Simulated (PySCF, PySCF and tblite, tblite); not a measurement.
# C₄H₈F₂Se: conformers and averaged spectra

Aim: find the conformers of C₄H₈F₂Se (`FC(F)CCC[SeH]`), weigh them, and average their properties.

Computed with tblite 0.8.0 (tight binding) and PySCF 2.14.0 (DFT, with response routines of our own); each step states its level. Atoms count from 0 throughout.

## Step 1: The molecule as given

15 atoms, charge 0, multiplicity 1; geometry from: UFF geometry.

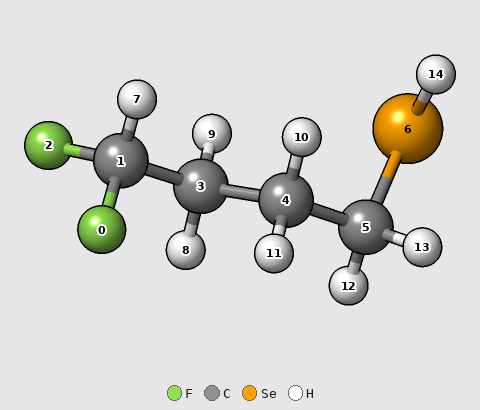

The starting geometry (fluorine green, carbon grey, selenium orange, hydrogen white), atoms numbered.

## Step 2: GFN2-xTB relaxation, conformer 1

The job: settings as JSON, then the geometry in Å.

```
{"job": {"xc": "GFN2-xTB", "basis": "xTB", "kind": "relax"}, "charge": 0, "multiplicity": 1}
F     -2.585000     0.556500     0.763800
C     -1.976500     0.669700    -0.476500
F     -2.863200     0.311700    -1.452600
C     -0.759600    -0.255500    -0.538000
C      0.310600     0.139200     0.502500
C      1.518400    -0.795600     0.457200
Se     2.579900    -0.547200    -1.168000
H     -1.650600     1.722900    -0.624100
H     -1.085800    -1.309400    -0.333400
H     -0.337100    -0.219300    -1.550300
H      0.641600     1.183100     0.305300
H     -0.131300     0.098100     1.517300
H      1.191000    -1.852800     0.539700
H      2.181300    -0.578700     1.328400
H      2.961800     0.885200    -0.741700
```

Run with:

```sh
$ OMP_NUM_THREADS=1 python ens_run.py task.json out
```

The driver reads the study from task.json and runs its stages one after another.

What it wrote:

```text
step      E/eV     max force
  0    -687.81349    1.150
  1    -687.91413    0.825
  2    -687.97739    0.352
  3    -687.98258    0.178
  4    -687.98622    0.183
  5    -687.98902    0.183
  6    -687.99214    0.179
  7    -687.99405    0.113
  8    -687.99544    0.094
  9    -687.99648    0.092
 10    -687.99733    0.096
 11    -687.99799    0.071
 12    -687.99862    0.063
 13    -687.99927    0.063
 14    -687.99985    0.070
 15    -688.00024    0.055
 16    -688.00047    0.048
 17    -688.00063    0.046
 18    -688.00075    0.029
 19    -688.00075    0.029
 20    -688.00081    0.020
 21    -688.00089    0.021
 22    -688.00094    0.025
 23    -688.00102    0.028
 24    -688.00110    0.024
 25    -688.00121    0.025
 26    -688.00132    0.032
 27    -688.00144    0.034
 28    -688.00155    0.025
 29    -688.00167    0.030
 30    -688.00179    0.029
 31    -688.00191    0.038
 32    -688.00202    0.037
 33    -688.00212    0.025
 34    -688.00221    0.023
 35    -688.00229    0.021
 36    -688.00236    0.024
 37    -688.00241    0.018
 38    -688.00245    0.013
 39    -688.00247    0.010
 40    -688.00248    0.011
 41    -688.00250    0.008
 42    -688.00251    0.008
 43    -688.00252    0.009
 44    -688.00254    0.014
 45    -688.00255    0.014
 46    -688.00256    0.009
 47    -688.00257    0.007
 48    -688.00258    0.009
 49    -688.00259    0.010
 50    -688.00260    0.009
 51    -688.00261    0.008
 52    -688.00261    0.010
 53    -688.00262    0.010
 54    -688.00263    0.008
 55    -688.00264    0.010
 56    -688.00266    0.012
 57    -688.00267    0.015
 58    -688.00270    0.014
 59    -688.00272    0.010
 60    -688.00273    0.008
 61    -688.00274    0.008
 62    -688.00275    0.010
 63    -688.00277    0.010
 64    -688.00278    0.009
 65    -688.00279    0.005
 66    -688.00279    0.005
 67    -688.00279    0.005
 68    -688.00280    0.005
 69    -688.00280    0.005
 70    -688.00281    0.006
 71    -688.00281    0.007
 72    -688.00282    0.006
 73    -688.00283    0.005
 74    -688.00283    0.005
 75    -688.00283    0.007
 76    -688.00284    0.008
 77    -688.00285    0.007
 78    -688.00285    0.004
 79    -688.00286    0.004
```

Hardware: 1 thread of Arm Neoverse V1, shared host.

Relaxing gained 0.189 eV and moved the atoms by 0.07 Å on average (rms).

**GFN2-xTB relaxation, conformer 2**

The job: settings as JSON, then the geometry in Å.

```
{"job": {"xc": "GFN2-xTB", "basis": "xTB", "kind": "relax"}, "charge": 0, "multiplicity": 1}
F     -2.731300    -0.280200     0.290200
C     -1.956100    -0.060400    -0.835600
F     -1.663700    -1.281100    -1.428300
C     -0.655600     0.655800    -0.446300
C      0.180100    -0.179900     0.559600
C      1.455200     0.550900     0.970000
Se     2.753800     0.647400    -0.491300
H     -2.509300     0.572900    -1.538400
H     -0.062600     0.836300    -1.360200
H     -0.914600     1.628200     0.023300
H     -0.425300    -0.374800     1.463600
H      0.444000    -1.162600     0.104900
H      1.927100     0.005300     1.825800
H      1.227000     1.579100     1.316700
H      2.927100    -0.873600    -0.475900
```

What it wrote:

```text
step      E/eV     max force
  0    -687.80809    1.320
  1    -687.91608    0.750
  2    -687.97968    0.429
  3    -687.98471    0.144
  4    -687.98776    0.133
  5    -687.99017    0.175
  6    -687.99313    0.182
  7    -687.99508    0.122
  8    -687.99652    0.090
  9    -687.99755    0.084
 10    -687.99842    0.093
 11    -687.99915    0.079
 12    -687.99985    0.057
 13    -688.00049    0.061
 14    -688.00098    0.061
 15    -688.00133    0.054
 16    -688.00159    0.050
 17    -688.00180    0.050
 18    -688.00194    0.034
 19    -688.00194    0.034
 20    -688.00200    0.024
 21    -688.00211    0.026
 22    -688.00218    0.030
 23    -688.00229    0.031
 24    -688.00242    0.033
 25    -688.00259    0.033
 26    -688.00280    0.041
 27    -688.00305    0.043
 28    -688.00328    0.035
 29    -688.00349    0.036
 30    -688.00370    0.032
 31    -688.00391    0.040
 32    -688.00413    0.036
 33    -688.00433    0.033
 34    -688.00451    0.039
 35    -688.00471    0.036
 36    -688.00490    0.033
 37    -688.00507    0.028
 38    -688.00521    0.025
 39    -688.00533    0.027
 40    -688.00544    0.021
 41    -688.00554    0.023
 42    -688.00561    0.026
 43    -688.00567    0.023
 44    -688.00574    0.020
 45    -688.00580    0.018
 46    -688.00585    0.016
 47    -688.00589    0.016
 48    -688.00592    0.016
 49    -688.00597    0.019
 50    -688.00603    0.021
 51    -688.00609    0.021
 52    -688.00615    0.016
 53    -688.00620    0.017
 54    -688.00625    0.016
 55    -688.00630    0.017
 56    -688.00636    0.020
 57    -688.00644    0.022
 58    -688.00654    0.019
 59    -688.00661    0.020
 60    -688.00666    0.017
 61    -688.00669    0.013
 62    -688.00672    0.013
 63    -688.00674    0.012
 64    -688.00677    0.012
 65    -688.00679    0.011
 66    -688.00681    0.010
 67    -688.00683    0.010
 68    -688.00684    0.009
 69    -688.00685    0.007
 70    -688.00685    0.008
 71    -688.00686    0.007
 72    -688.00687    0.007
 73    -688.00687    0.007
 74    -688.00688    0.006
 75    -688.00688    0.005
 76    -688.00688    0.008
 77    -688.00689    0.008
 78    -688.00689    0.007
 79    -688.00690    0.004
```

The energy fell by 0.199 eV, and the atoms moved 0.11 Å (root mean square).

**GFN2-xTB relaxation, conformer 3**

The job: settings as JSON, then the geometry in Å.

```
{"job": {"xc": "GFN2-xTB", "basis": "xTB", "kind": "relax"}, "charge": 0, "multiplicity": 1}
F      2.628500     0.914300     1.290600
C      1.994600     0.558400     0.100500
F      2.013600     1.633000    -0.748000
C      0.563600     0.123300     0.392700
C     -0.143700    -0.375600    -0.863900
C     -1.567400    -0.871800    -0.587700
Se    -2.764200     0.601400    -0.134200
H      2.576300    -0.276800    -0.344600
H      0.592200    -0.708700     1.151800
H      0.006000     0.972100     0.844200
H     -0.185400     0.440000    -1.627000
H      0.435700    -1.218000    -1.306400
H     -1.559000    -1.608000     0.255000
H     -1.957500    -1.376000    -1.493200
H     -2.637800     1.200400    -1.540100
```

What it wrote:

```text
step      E/eV     max force
  0    -687.80316    1.280
  1    -687.90944    0.763
  2    -687.96163    0.437
  3    -687.96879    0.197
  4    -687.97227    0.149
  5    -687.97471    0.142
  6    -687.97815    0.166
  7    -687.98015    0.129
  8    -687.98163    0.092
  9    -687.98272    0.088
 10    -687.98364    0.077
 11    -687.98429    0.068
 12    -687.98486    0.062
 13    -687.98546    0.063
 14    -687.98602    0.055
 15    -687.98643    0.047
 16    -687.98669    0.035
 17    -687.98669    0.035
 18    -687.98680    0.031
 19    -687.98705    0.028
 20    -687.98711    0.030
 21    -687.98733    0.026
 22    -687.98744    0.030
 23    -687.98760    0.031
 24    -687.98776    0.039
 25    -687.98801    0.036
 26    -687.98825    0.036
 27    -687.98846    0.039
 28    -687.98862    0.039
 29    -687.98881    0.036
 30    -687.98904    0.038
 31    -687.98935    0.045
 32    -687.98971    0.045
 33    -687.99004    0.054
 34    -687.99027    0.041
 35    -687.99041    0.024
 36    -687.99050    0.026
 37    -687.99056    0.020
 38    -687.99060    0.015
 39    -687.99063    0.014
 40    -687.99066    0.014
 41    -687.99070    0.017
 42    -687.99074    0.019
 43    -687.99079    0.017
 44    -687.99084    0.017
 45    -687.99089    0.018
 46    -687.99094    0.020
 47    -687.99100    0.018
 48    -687.99106    0.020
 49    -687.99115    0.026
 50    -687.99129    0.032
 51    -687.99145    0.032
 52    -687.99159    0.027
 53    -687.99168    0.026
 54    -687.99174    0.026
 55    -687.99181    0.023
 56    -687.99188    0.020
 57    -687.99191    0.016
 58    -687.99194    0.011
 59    -687.99196    0.013
 60    -687.99198    0.013
 61    -687.99201    0.012
 62    -687.99203    0.011
 63    -687.99206    0.012
 64    -687.99208    0.011
 65    -687.99210    0.007
 66    -687.99210    0.006
 67    -687.99211    0.006
 68    -687.99212    0.006
 69    -687.99212    0.006
 70    -687.99213    0.007
 71    -687.99214    0.007
 72    -687.99214    0.007
 73    -687.99215    0.007
 74    -687.99216    0.007
 75    -687.99217    0.006
 76    -687.99217    0.005
 77    -687.99218    0.006
 78    -687.99218    0.006
 79    -687.99218    0.003
```

The energy fell by 0.189 eV, and the atoms moved 0.11 Å (root mean square).

## Step 3: GFN2-xTB relaxation, conformer 4

The job: settings as JSON, then the geometry in Å.

```
{"job": {"xc": "GFN2-xTB", "basis": "xTB", "kind": "relax"}, "charge": 0, "multiplicity": 1}
F     -2.125100     1.410900     0.773900
C     -2.106500     0.471300    -0.243300
F     -3.268700    -0.263300    -0.201500
C     -0.915500    -0.468500    -0.045500
C      0.419600     0.269000    -0.136500
C      1.594300    -0.685700     0.034800
Se     3.284700     0.284700    -0.121900
H     -2.018300     0.985200    -1.211200
H     -0.991100    -0.962000     0.962700
H     -0.961000    -1.271600    -0.809700
H      0.493300     0.753200    -1.143800
H      0.465700     1.056900     0.639200
H      1.568300    -1.472800    -0.733900
H      1.558300    -1.166300     1.035400
H      2.997500     1.067100     1.179400
```

What it wrote:

```text
step      E/eV     max force
  0    -687.79363    1.174
  1    -687.90123    0.853
  2    -687.96080    0.405
  3    -687.96750    0.151
  4    -687.96998    0.148
  5    -687.97229    0.147
  6    -687.97560    0.183
  7    -687.97791    0.134
  8    -687.97984    0.094
  9    -687.98135    0.117
 10    -687.98252    0.093
 11    -687.98319    0.077
 12    -687.98359    0.073
 13    -687.98398    0.067
 14    -687.98437    0.068
 15    -687.98464    0.043
 16    -687.98476    0.028
 17    -687.98476    0.028
 18    -687.98480    0.023
 19    -687.98489    0.017
 20    -687.98490    0.018
 21    -687.98495    0.014
 22    -687.98498    0.013
 23    -687.98501    0.016
 24    -687.98503    0.016
 25    -687.98507    0.018
 26    -687.98509    0.016
 27    -687.98512    0.018
 28    -687.98516    0.019
 29    -687.98521    0.017
 30    -687.98527    0.019
 31    -687.98534    0.021
 32    -687.98542    0.021
 33    -687.98549    0.019
 34    -687.98556    0.017
 35    -687.98562    0.020
 36    -687.98566    0.018
 37    -687.98570    0.017
 38    -687.98573    0.016
 39    -687.98575    0.015
 40    -687.98578    0.015
 41    -687.98581    0.017
 42    -687.98584    0.015
 43    -687.98588    0.014
 44    -687.98591    0.017
 45    -687.98594    0.018
 46    -687.98597    0.014
 47    -687.98600    0.014
 48    -687.98603    0.014
 49    -687.98607    0.014
 50    -687.98611    0.018
 51    -687.98615    0.019
 52    -687.98620    0.019
 53    -687.98624    0.018
 54    -687.98628    0.012
 55    -687.98630    0.009
 56    -687.98631    0.008
 57    -687.98632    0.006
 58    -687.98632    0.007
 59    -687.98634    0.010
 60    -687.98635    0.009
 61    -687.98636    0.008
 62    -687.98637    0.006
 63    -687.98637    0.005
 64    -687.98638    0.004
```

Gain 0.193 eV; displacement 0.08 Å root mean square.

**GFN2-xTB relaxation, conformer 5**

The job: settings as JSON, then the geometry in Å.

```
{"job": {"xc": "GFN2-xTB", "basis": "xTB", "kind": "relax"}, "charge": 0, "multiplicity": 1}
F     -2.157600     0.580100    -2.057700
C     -1.891900    -0.014900    -0.853500
F     -2.614000     0.601600     0.150800
C     -0.392800     0.105700    -0.556100
C     -0.016500    -0.643200     0.752100
C      1.460100    -0.474900     1.096500
Se     2.620100    -1.471800    -0.120400
H     -2.177100    -1.083900    -0.896500
H      0.174300    -0.336700    -1.402100
H     -0.128200     1.172500    -0.454200
H     -0.622100    -0.237900     1.584000
H     -0.254600    -1.726700     0.647000
H      1.629200    -0.866400     2.133800
H      1.756100     0.598300     1.089300
H      2.610600    -0.317400    -1.135000
```

What it wrote:

```text
step      E/eV     max force
  0    -687.79199    1.235
  1    -687.89894    0.855
  2    -687.96720    0.450
  3    -687.97191    0.161
  4    -687.97575    0.169
  5    -687.97807    0.201
  6    -687.98045    0.162
  7    -687.98207    0.087
  8    -687.98369    0.089
  9    -687.98509    0.121
 10    -687.98611    0.101
 11    -687.98678    0.063
 12    -687.98732    0.065
 13    -687.98779    0.066
 14    -687.98816    0.059
 15    -687.98841    0.037
 16    -687.98841    0.037
 17    -687.98850    0.024
 18    -687.98865    0.019
 19    -687.98867    0.018
 20    -687.98875    0.016
 21    -687.98879    0.016
 22    -687.98883    0.014
 23    -687.98886    0.013
 24    -687.98890    0.015
 25    -687.98893    0.013
 26    -687.98896    0.013
 27    -687.98898    0.012
 28    -687.98901    0.013
 29    -687.98904    0.015
 30    -687.98906    0.015
 31    -687.98908    0.014
 32    -687.98910    0.009
 33    -687.98911    0.010
 34    -687.98913    0.010
 35    -687.98915    0.014
 36    -687.98917    0.012
 37    -687.98919    0.010
 38    -687.98920    0.009
 39    -687.98922    0.010
 40    -687.98923    0.009
 41    -687.98923    0.007
 42    -687.98924    0.006
 43    -687.98925    0.007
 44    -687.98925    0.007
 45    -687.98926    0.007
 46    -687.98927    0.006
 47    -687.98927    0.006
 48    -687.98928    0.006
 49    -687.98928    0.006
 50    -687.98929    0.005
 51    -687.98929    0.005
 52    -687.98930    0.006
 53    -687.98930    0.006
 54    -687.98931    0.007
 55    -687.98931    0.006
 56    -687.98932    0.006
 57    -687.98932    0.005
 58    -687.98933    0.005
 59    -687.98933    0.004
 60    -687.98933    0.004
 61    -687.98934    0.004
```

Hardware: 1 thread of Arm Neoverse V1, shared host.

Relaxing gained 0.197 eV and moved the atoms by 0.05 Å on average (rms).

GFN2-xTB relaxation, conformer 6:

The job: settings as JSON, then the geometry in Å.

```
{"job": {"xc": "GFN2-xTB", "basis": "xTB", "kind": "relax"}, "charge": 0, "multiplicity": 1}
F     -3.231200     0.246900     0.474500
C     -2.040500     0.735300    -0.014800
F     -2.170700     1.041900    -1.341300
C     -0.953600    -0.325300     0.166800
C      0.420900     0.181500    -0.259900
C      1.493600    -0.883100    -0.068100
Se     3.232700    -0.209000    -0.654800
H     -1.762400     1.654000     0.564100
H     -0.905600    -0.624800     1.249700
H     -1.229600    -1.233700    -0.414200
H      0.384100     0.461100    -1.344600
H      0.683200     1.082900     0.326900
H      1.248000    -1.787300    -0.649100
H      1.571500    -1.161900     1.005100
H      3.255100     0.829600     0.488600
```

What it wrote:

```text
step      E/eV     max force
  0    -687.78323    1.134
  1    -687.88913    0.834
  2    -687.95205    0.392
  3    -687.95798    0.158
  4    -687.96055    0.157
  5    -687.96325    0.193
  6    -687.96650    0.168
  7    -687.96887    0.107
  8    -687.97080    0.093
  9    -687.97236    0.135
 10    -687.97354    0.105
 11    -687.97420    0.076
 12    -687.97462    0.071
 13    -687.97505    0.078
 14    -687.97548    0.078
 15    -687.97578    0.049
 16    -687.97593    0.031
 17    -687.97593    0.031
 18    -687.97598    0.022
 19    -687.97607    0.016
 20    -687.97609    0.018
 21    -687.97616    0.017
 22    -687.97620    0.017
 23    -687.97625    0.018
 24    -687.97629    0.019
 25    -687.97633    0.022
 26    -687.97637    0.018
 27    -687.97641    0.020
 28    -687.97647    0.027
 29    -687.97654    0.025
 30    -687.97664    0.025
 31    -687.97672    0.027
 32    -687.97680    0.023
 33    -687.97686    0.017
 34    -687.97691    0.016
 35    -687.97695    0.017
 36    -687.97698    0.015
 37    -687.97700    0.013
 38    -687.97701    0.011
 39    -687.97702    0.010
 40    -687.97703    0.010
 41    -687.97705    0.011
 42    -687.97706    0.012
 43    -687.97708    0.014
 44    -687.97710    0.012
 45    -687.97712    0.008
 46    -687.97713    0.009
 47    -687.97714    0.010
 48    -687.97715    0.013
 49    -687.97717    0.013
 50    -687.97719    0.010
 51    -687.97721    0.008
 52    -687.97722    0.009
 53    -687.97723    0.007
 54    -687.97723    0.005
 55    -687.97724    0.006
 56    -687.97725    0.007
 57    -687.97725    0.006
 58    -687.97725    0.004
 59    -687.97726    0.004
```

The energy fell by 0.194 eV, and the atoms moved 0.06 Å (root mean square).

## Step 4: Shieldings, conformer 1: PBE0/pcSseg-1 in benzene

The job: settings as JSON, then the geometry in Å.

```
{"job": {"xc": "PBE0", "basis": "pcSseg-1", "solvent": "benzene", "kind": "nmr", "pop": true}, "charge": 0, "multiplicity": 1}
F     -2.607608     0.555474     0.691902
C     -1.940187     0.668197    -0.485106
F     -2.829416     0.340094    -1.453037
C     -0.739396    -0.259415    -0.516597
C      0.287770     0.126857     0.543505
C      1.517403    -0.763675     0.497380
Se     2.577429    -0.559512    -1.159530
H     -1.680567     1.730746    -0.615219
H     -1.090417    -1.280052    -0.349876
H     -0.296306    -0.203956    -1.513451
H      0.584025     1.170255     0.403046
H     -0.165104     0.039421     1.534619
H      1.242516    -1.819225     0.524157
H      2.188512    -0.553487     1.330681
H      2.946930     0.816270    -0.902819
```

What it wrote:

```text
coarse grid: 58432 points
cycle   1  E = -2757.4478492448  dE = -3.022e-01  |g| = 9.290e-01  |ddm| = 3.394e+00
cycle   2  E = -2757.3969980396  dE =  5.085e-02  |g| = 9.868e-01  |ddm| = 8.715e-01
cycle   3  E = -2757.5303894264  dE = -1.334e-01  |g| = 1.737e-01  |ddm| = 5.827e-01
cycle   4  E = -2757.5347230588  dE = -4.334e-03  |g| = 3.707e-02  |ddm| = 1.039e-01
cycle   5  E = -2757.5349164956  dE = -1.934e-04  |g| = 8.692e-03  |ddm| = 2.846e-02
cycle   6  E = -2757.5349346880  dE = -1.819e-05  |g| = 1.280e-03  |ddm| = 8.024e-03
cycle   7  E = -2757.5349349289  dE = -2.409e-07  |g| = 4.048e-04  |ddm| = 1.200e-03
final grid: 124096 points
cycle   8  E = -2757.5349437051  dE = -6.068e-08  |g| = 4.660e-04  |ddm| = 1.882e-03
cycle   9  E = -2757.5349436922  dE =  1.287e-08  |g| = 5.658e-04  |ddm| = 7.855e-04
cycle  10  E = -2757.5349437369  dE = -4.470e-08  |g| = 4.980e-05  |ddm| = 3.889e-04
cycle  11  E = -2757.5349437373  dE = -4.334e-10  |g| = 8.314e-06  |ddm| = 4.056e-05
converged SCF energy = -2757.5349437373

GIAO shielding tensors (ppm)
atom      isotropic    diamagn.    paramagn.     s11        s22        s33       span
  0 F      312.865     473.253    -160.387    217.769    338.688    382.139    164.370
  1 C       61.824     241.452    -179.628     39.982     69.490     75.999     36.018
  2 F      307.148     469.438    -162.290    203.336    336.322    381.787    178.451
  3 C      149.082     250.404    -101.322    129.502    146.881    170.864     41.362
  4 C      155.044     248.941     -93.896    142.502    150.899    171.731     29.230
  5 C      155.297     245.593     -90.296    133.508    161.251    171.132     37.624
  6 Se    1859.223    2998.415   -1139.192   1471.175   1679.076   2427.419    956.244
  7 H       25.555      28.208      -2.654     23.584     24.737     28.343      4.760
  8 H       30.038      30.762      -0.724     26.029     29.940     34.145      8.116
  9 H       28.805      30.426      -1.622     22.568     30.044     33.802     11.233
 10 H       30.545      32.405      -1.860     25.685     30.868     35.083      9.398
 11 H       29.541      31.421      -1.880     23.417     29.270     35.935     12.517
 12 H       29.687      29.351       0.336     23.474     28.621     36.967     13.493
 13 H       28.223      28.836      -0.613     20.305     28.103     36.261     15.956
 14 H       29.999      29.796       0.203     20.922     26.088     42.987     22.066
```

Run time: 25 s. Hardware: 1 thread of Arm Neoverse V1, shared host; peak memory 1 GiB.

In short: HOMO -6.65 eV, LUMO 0.27 eV; dipole 2.35 D.

(Part 1 of 4 ends here.)
